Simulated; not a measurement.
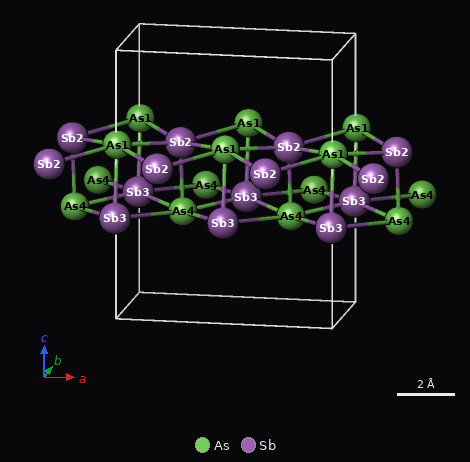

Fig. 1: The structure as given in the input (ball-and-stick view of the 2 × 1 repeat of the cell, with the vacuum cut short, seen slightly off an axis; bonded neighbours outside the cell are drawn too; atoms are numbered from 1 in the order of the input).

**SbAs: band-structure calculation**

- system: SbAs (slab, 4 atoms in the cell)
- method: DFT, PBEsol, all-electron LAPW, scalar-relativistic, no spin polarisation

It belongs to a series of runs on one base structure; here: plane stretched by 0.97, LAPW. Figures and captions count atoms from 1; the log counts them from 0 in places.

Input file:
```yaml
crystal:
  lattice:
    - [3.9336244696, 0.0, 0.0]
    - [0.0, 4.2660749969, 0.0]
    - [0.0, 0.0, 18.8388]
  atoms:
    - { symbol: As, position: [0.0, 0.0450685211, 0.5753439851] }
    - { symbol: Sb, position: [0.5, 0.4549314789, 0.5631371263] }
    - { symbol: Sb, position: [0.0, 0.9549314789, 0.4368628737] }
    - { symbol: As, position: [0.5, 0.5450685211, 0.4246560149] }
kpoints:
  mp_grid: { grid: [9, 8, 1] }
  band_path:
    path:
      - [0.0, 0.0, 0.0]
      - [0.5, 0.0, 0.0]
      - [0.5, 0.0, -0.5]
      - [0.0, 0.0, -0.5]
      - [0.0, 0.0, 0.0]
      - [0.0, 0.5, 0.0]
      - [0.5, 0.5, 0.0]
      - [0.5, 0.5, -0.5]
      - [0.0, 0.5, -0.5]
    npoints: 8
scf:
  occupations: { method: fermi_dirac, width: 0.05 }
hamiltonian:
  xc: pbesol
  pseudopotentials: { kind: all_electron, lapw: { basis_error: 0.001 } }
output:
  forces: true
  stress: true
  eigenvalues: true
efield:
  axis: 3
  amplitude: 0
  dipole_correction: true
```

Command:
```bash
dft run input.yaml --threads 2 --pin off --max-ram 5120MiB --backend cpu --events-out ev --progress --plain --runs-dir out
```

Log:
```
LAPW: plane waves up to 8.490 Å⁻¹, error target 1.0e-3 eV per atom; small_component_spin mean_spin; As in spheres of 1.280 Å, 23 of its electrons in bands, Dirac shells []; Sb in spheres of 1.357 Å, 23 of its electrons in bands, Dirac shells [] (how accurate: hamiltonian.pseudopotentials.lapw.basis_error, Limitations)
Engine: dft, aarch64-unknown-linux-gnu
Pseudopotentials: kind: all_electron
Pseudopotential: As, LAPW, valence charge 23, lapw/all_electron/scalar/gaussian/As, Koelling and Harmon's equation, gaussian nucleus
Pseudopotential: Sb, LAPW, valence charge 23, lapw/all_electron/scalar/gaussian/Sb, Koelling and Harmon's equation, gaussian nucleus
Functional definition: PBEsol
  exchange = pbesol_x
  correlation = pbesol_c
Crystal: 4 atoms, lattice volume = 316.136 Å³
Basis set: ecut = 274.65373205440085 eV, 3271 PW (Γ), exchange–correlation at level 2
Bands: 56, of which v1, the nominal top of the filled ones, is band 46 counted from 1 (45 counted from 0)
Symmetry: 2 space group operations
k-points: 25 of 72 (time reversal used)
Non-local potential: As, projectors of the file, none
Non-local potential: Sb, projectors of the file, none
Initial density: superposition of atomic densities (neutral atoms: chi_scale 0, normalization atom)
Initial wavefunctions: plane waves of lowest kinetic energy (no species holds an atomic orbital)
Functional: x = pbesol(κ = 0.804, μ = 0.12345679012345678), c = pbesol(β = 0.046)
iter 1 solved again at ethr=9.30e-4 eV; its pass at ethr=1.00e-1 eV (dr2=8.56e-1 eV) is discarded
SCF iter   1: F=—  HF=-475544.914267 eV  |F-HF|=—  |Δ(HF+E_count)|=         —  Δρ=1.22e-2  dr2=8.56e-1  ethr=9.30e-4  p=0.000 e·Å  D=6.32e-15 V/Å  ΔV_dip=-0.00 eV  dr2_dipole=2.56e-12  V_vac-E_F(+/−)=4.68/4.68 eV  ⟨swp⟩=2.4  Hψ=8908  notcnv=0
efield: sawtooth ramp at fractional position 0.9500 (placed from the atoms, in the widest stretch of the axis that holds none; the zero of the levels goes with the place), width 0.1000; the density the first Hamiltonian is built on has a dipole p = 0.000 e·Å; the dipole correction subtracts the counter field D = 6.45e-14 V/Å, which shifts the + side's vacuum level by -0.00 eV against the − side's; the planar-averaged density in the ramp window peaks in size at 3.2e-7 e/Å³
preconditioner: auto → LDOS  [insulator: Δε(μ)=0.216 eV  Ē_g=9.969 eV  σ=0.050 eV  W_gap=0.79  n_scr=60 (ndim 8)  ℏωp=9.3 eV  f_vac=0.658  D(μ)=0.22/eV (n_scr^D=2)  ε∞_Penn≈1.9  β→1.0]
SCF iter   2: F=—  HF=-475544.835886 eV  |F-HF|=—  |Δ(HF+E_count)|=   7.84e-2  Δρ=7.79e-3  dr2=4.79e-1  ethr=9.30e-4  p=-0.000 e·Å  D=-3.24e-6 V/Å  ΔV_dip=0.00 eV  dr2_dipole=1.32e-9  V_vac-E_F(+/−)=3.46/3.46 eV  ⟨swp⟩=3.2  Hψ=4599  notcnv=0
iter 3 solved again at ethr=1.90e-5 eV; its pass at ethr=5.20e-4 eV (dr2=1.75e-2 eV) is discarded
SCF iter   3: F=—  HF=-475544.669672 eV  |F-HF|=—  |Δ(HF+E_count)|=   1.66e-1  Δρ=1.38e-3  dr2=1.75e-2  ethr=1.90e-5  p=0.000 e·Å  D=8.06e-7 V/Å  ΔV_dip=-0.00 eV  dr2_dipole=2.76e-10  V_vac-E_F(+/−)=3.72/3.72 eV  ⟨swp⟩=2.0  Hψ=7246  notcnv=0
SCF iter   4: F=—  HF=-475544.663886 eV  |F-HF|=—  |Δ(HF+E_count)|=         —  Δρ=3.20e-4  dr2=6.60e-4  ethr=1.90e-5  p=-0.000 e·Å  D=-9.58e-7 V/Å  ΔV_dip=0.00 eV  dr2_dipole=1.83e-10  V_vac-E_F(+/−)=3.60/3.60 eV  ⟨swp⟩=3.0  Hψ=4261  notcnv=0
the basis was enlarged: its passes take 320.9 KiB over the memory plan, 2 of 2 planned eigensolver slots
SCF iter   5: F=—  HF=-475544.663337 eV  |F-HF|=—  |Δ(HF+E_count)|=   5.48e-4  Δρ=8.44e-5  dr2=6.48e-5  ethr=7.17e-7  p=0.000 e·Å  D=2.41e-7 V/Å  ΔV_dip=-0.00 eV  dr2_dipole=1.94e-11  V_vac-E_F(+/−)=3.58/3.58 eV  ⟨swp⟩=3.0  Hψ=3994  notcnv=0
SCF iter   6: F=—  HF=-475544.663357 eV  |F-HF|=—  |Δ(HF+E_count)|=   1.99e-5  Δρ=5.20e-5  dr2=2.74e-5  ethr=7.04e-8  p=-0.000 e·Å  D=-4.39e-7 V/Å  ΔV_dip=0.00 eV  dr2_dipole=3.98e-11  V_vac-E_F(+/−)=3.57/3.57 eV  ⟨swp⟩=3.0  Hψ=4124  notcnv=0
SCF iter   7: F=—  HF=-475544.663351 eV  |F-HF|=—  |Δ(HF+E_count)|=   5.82e-6  Δρ=8.97e-6  dr2=5.10e-7  ethr=2.98e-8  p=0.000 e·Å  D=6.95e-8 V/Å  ΔV_dip=-0.00 eV  dr2_dipole=1.35e-12  V_vac-E_F(+/−)=3.57/3.57 eV  ⟨swp⟩=3.0  Hψ=3952  notcnv=0
SCF iter   8: F=-475544.663351 eV  HF=-475544.663351 eV  |F-HF|=7.04e-8  |Δ(HF+E_count)|=   3.52e-8  Δρ=4.76e-6  dr2=9.24e-8  ethr=5.54e-10  p=-0.000 e·Å  D=-6.16e-8 V/Å  ΔV_dip=0.00 eV  dr2_dipole=8.00e-13  V_vac-E_F(+/−)=3.56/3.56 eV  ⟨swp⟩=3.0  Hψ=4130  notcnv=0
SCF 1 converged in 8 iterations: F = -475544.663351 eV  dr2 = 9.24e-8
NSCF: frozen V_eff on 65 k-points
efield: sawtooth ramp at fractional position 0.9500 (kept from the solve that this one continues, or follows in the run), width 0.1000; the density the first Hamiltonian is built on has a dipole p = -0.000 e·Å; the dipole correction subtracts the counter field D = -6.16e-8 V/Å, which shifts the + side's vacuum level by +0.00 eV against the − side's; the planar-averaged density in the ramp window peaks in size at 1.5e-7 e/Å³
SCF converged after 8 iterations
Free energy (F): -475544.663351 eV
Harris-Foulkes:  -475544.663351 eV  (|F-HF|=7.04e-8)
Internal energy: -475544.659605 eV  (E = F + TS)
E sigma→0 (E₀):  -475544.661478 eV
Entropy (-TS):   -0.003746 eV (-0.937 meV/atom)
Fermi energy:    1.619906 eV
Dipole field:    D = -0.000000 V/Å  (p = -0.000000 e·Å, saw-weighted, corrected)
Work function:   Φ+ = 3.5648 eV   Φ− = 3.5648 eV
Levels:          The Fermi level and band energies are counted from a zero that moves with the ramp; work functions are not
--- Per-component energies (eV) ---
  E_band       = -5328.952118
  E_kinetic    = 497253.513238
  E_xc         = -13609.667456
  E_efield     = 0.000000  (sawtooth field / dipole correction)
  E_electrostatic = -959188.505388  (all electrons and nuclei)
  E_smearing   = -0.003746  (= −TS)
  E_closure    = 0.000000  (closes the sum)
  E_atoms      = -475525.978182  (free atoms, spherical and without spin; not in F)
  Σ components = -475544.663351   (vs F -475544.663351, Δ=0.00e0)
  Basis errors (estimates in eV, not in F): energy 4.8e-4 per atom: plane waves 4.4e-4 (2.6e-4 summed), levels above the bands 2.3e-46, relativity 1.4e-8, radial functions 4.1e-5, core shells 3.9e-8; eigenvalues (radial functions only) 4.4e-7; not estimated: angular momenta, meshes, grids; target (lapw.basis_error) 1.0e-3; muffin-tin radii As 1.280 Å, Sb 1.357 Å
--- Forces (eV/Å), atoms counted from 1 ---
  atom   1  As     0.00000000    -0.42285923     0.22962404
  atom   2  Sb     0.00000000     0.42288790     0.07410527
  atom   3  Sb     0.00000000     0.42288717    -0.07410609
  atom   4  As     0.00000000    -0.42285811    -0.22962385
  max |Σ_I F_I| component: 5.77e-5 eV/Å
--- Stress (GPa, compression-positive) ---
        2.085895       0.000000       0.000000
        0.000000       1.773911      -0.000000
        0.000000      -0.000000       0.421095
  P = ⅓ Tr σ = 1.4270 GPa (14.270 kbar)
--- Band table (eV; the first three rows and the last of 25) ---
  k-point 0: bands = ["-183.7054", "-183.7054", "-143.0223", "-143.0223", "-127.2779", "-127.2779", "-127.2773", "-127.2773", "-127.2443", "-127.2443", "-96.0758", "-96.0758", "-96.0584", "-96.0583", "-96.0189", "-96.0188", "-34.5388", "-34.5386", "-34.5329", "-34.5327", "-34.5109", "-34.5107", "-34.5068", "-34.5060", "-34.4983", "-34.4974", "-28.0238", "-28.0067", "-28.0051", "-28.0047", "-27.9772", "-27.9642", "-27.9501", "-27.9480", "-27.9460", "-27.9339", "-12.7364", "-10.6816", "-6.5765", "-4.5930", "-3.2908", "-2.8106", "-2.3983", "-1.0123", "-0.7804", "0.5519", "1.8559", "2.8932", "4.0381", "4.6237", "5.1134", "5.2499", "5.6871", "6.3429", "6.4244", "6.6612"]
  k-point 1: bands = ["-183.7054", "-183.7054", "-143.0223", "-143.0223", "-127.2779", "-127.2779", "-127.2773", "-127.2773", "-127.2443", "-127.2443", "-96.0758", "-96.0758", "-96.0584", "-96.0583", "-96.0189", "-96.0188", "-34.5388", "-34.5385", "-34.5328", "-34.5326", "-34.5108", "-34.5106", "-34.5068", "-34.5060", "-34.4983", "-34.4974", "-28.0232", "-28.0073", "-28.0054", "-28.0051", "-27.9762", "-27.9641", "-27.9502", "-27.9482", "-27.9454", "-27.9343", "-12.6281", "-10.6282", "-6.9979", "-4.9937", "-3.3650", "-2.3734", "-2.2732", "-0.6924", "-0.4414", "0.3900", "1.8171", "3.1835", "3.7885", "4.4770", "4.7477", "5.3824", "5.7460", "5.8745", "6.0587", "6.6880"]
  k-point 2: bands = ["-183.7054", "-183.7054", "-143.0223", "-143.0223", "-127.2779", "-127.2779", "-127.2773", "-127.2773", "-127.2443", "-127.2443", "-96.0758", "-96.0758", "-96.0584", "-96.0583", "-96.0189", "-96.0188", "-34.5386", "-34.5384", "-34.5327", "-34.5326", "-34.5106", "-34.5105", "-34.5067", "-34.5061", "-34.4982", "-34.4975", "-28.0214", "-28.0092", "-28.0060", "-28.0060", "-27.9735", "-27.9641", "-27.9505", "-27.9487", "-27.9439", "-27.9355", "-12.3099", "-10.5412", "-7.7489", "-5.9587", "-3.1532", "-1.9094", "-1.4999", "-0.4832", "-0.1558", "0.6003", "1.9533", "2.9365", "3.3733", "3.7641", "4.7255", "4.9957", "5.2537", "5.7665", "6.2515", "6.6740"]
  k-point 24: bands = ["-183.7054", "-183.7054", "-143.0223", "-143.0223", "-127.2779", "-127.2779", "-127.2773", "-127.2773", "-127.2443", "-127.2443", "-96.0758", "-96.0758", "-96.0584", "-96.0584", "-96.0189", "-96.0189", "-34.5387", "-34.5387", "-34.5311", "-34.5310", "-34.5104", "-34.5104", "-34.5068", "-34.5068", "-34.4976", "-34.4976", "-28.0144", "-28.0144", "-28.0066", "-28.0066", "-27.9655", "-27.9655", "-27.9559", "-27.9559", "-27.9321", "-27.9321", "-10.1349", "-10.1349", "-7.5700", "-7.5700", "-4.5121", "-4.5121", "-3.1038", "-3.1038", "-0.9890", "-0.9890", "3.4310", "3.4310", "5.1783", "5.1783", "7.0647", "7.0647", "7.6466", "7.6466", "8.4073", "8.4073"]
```

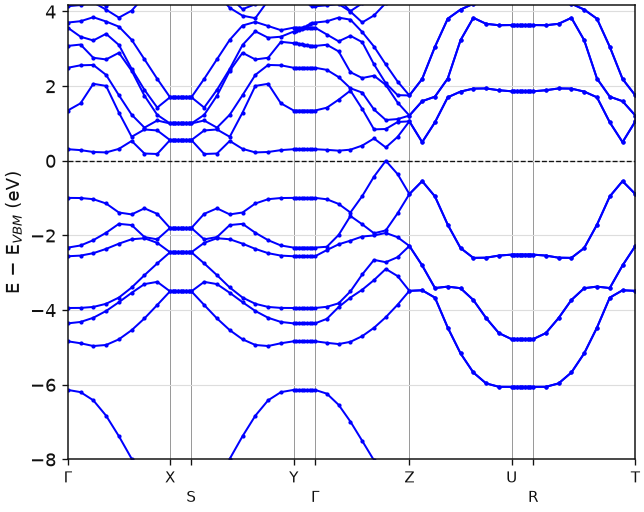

Fig. 2: Band structure along Γ–X–S–Y–Γ–Z–U–R–T, with energies from the valence-band top. There is a gap of 0.18 eV on this path, indirect, from between Γ and Z to between Γ and X.

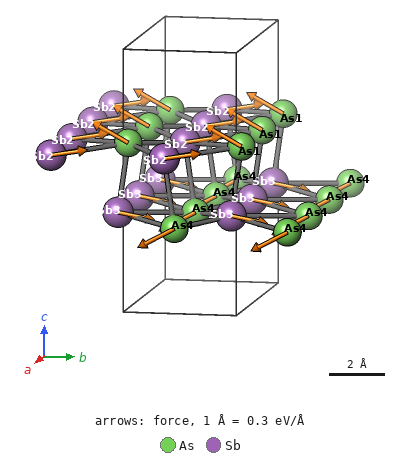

Fig. 3: Forces on the atoms as orange arrows (ball-and-stick view of the 2 × 1 repeat of the cell, with the vacuum cut short, seen slightly off an axis; bonded neighbours outside the cell are drawn too; atoms are numbered from 1 in the order of the input). The largest act on As1, As4 (0.48 eV/Å); Sb2, Sb3 (0.43 eV/Å). The geometry is not a stationary point of this energy.

Results in brief:

| quantity | value |
| --- | --- |
| outcome | converged |
| electrons in bands (core shells apart) | 92 |
| free energy | −475544.6634 eV |
| Fermi energy | 1.620 eV |
| electronic character | gap of 0.18 eV |
| largest force (length of the vector) | 0.481 eV/Å |
| hardware | 2 threads of Arm Neoverse V2, 24 GiB of memory available, shared host |
| wall time | 2.5 min (CPU time 5 min) |
| peak memory | 0.89 GiB |

Spin-orbit coupling is left out, which matters for Sb.
